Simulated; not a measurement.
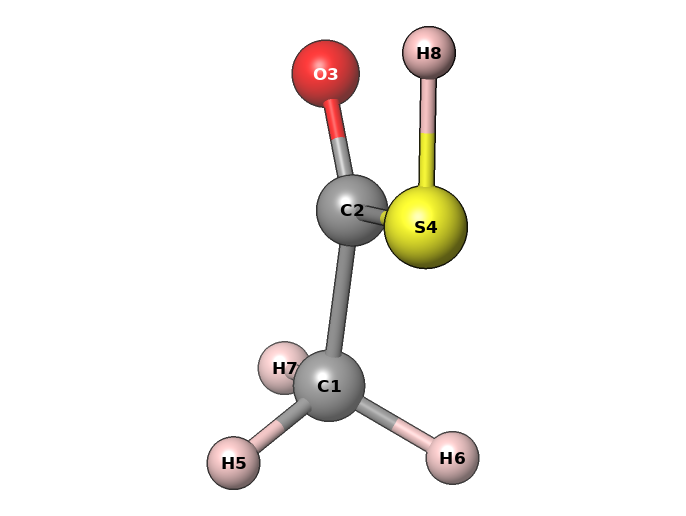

C2 lies behind S4. The molecule seen a little off the S4–C2 bond, S4 in front. Atoms fade into the background with distance from the viewer. The geometry was computed by an optimisation with PBE-D4/def2-SVP. No frequency run is at hand to confirm it as a minimum.

Q: What is the torsion angle H8–S4–C2–O3? The sign is positive where the front bond must turn clockwise to cover the back bond.

A: 0°, synperiplanar (eclipsed).

Time and hardware: a run of the calculation behind this (8 atoms in its input) needed 16 s of wall time on 2 threads of Arm Neoverse V1. The host was shared, and the program was a development build.
